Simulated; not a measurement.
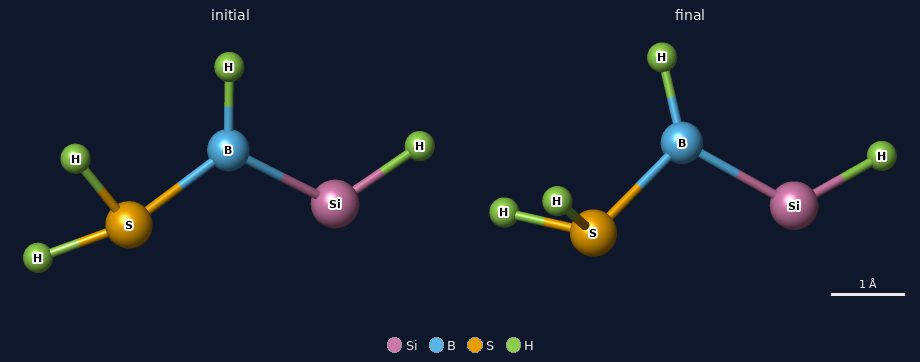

The structure of BSiH4S (multiplicity 2) before (left) and after (right) a relaxation, at one scale.

Style: ball-and-stick. Shown at a tilt.

All numbers below come from UKS PBE-D4/def2-SVP. (force threshold 0.03 eV/Å; at most 250 steps)

**Describe what moved and what it gained.**

An H atom moves most after the best rigid fit: 0.88 Å. Largest moves by element: H 0.88 Å, Si 0.27 Å, B 0.21 Å, S 0.13 Å. Among the contacts that change: B–S 1.782 → 1.859 Å, B–Si 1.933 → 1.869 Å, H–S 1.344 → 1.391 Å, H–Si 1.480 → 1.517 Å. Among the angles between lasting bonds that change: B–S–H 149.9° → 108.0°, Si–B–H 119.8° → 130.2°, Si–B–S 119.9° → 109.7°. Among other motions, groups turn about B–S by about 40°. Over 7 geometry steps the energy falls by 124.5 kJ/mol. Largest force component: 2.6 eV/Å at the start, 0.029 eV/Å at the end. The run took 8.5 s on 2 threads of Intel Xeon 6975P-C, with other jobs on the host.
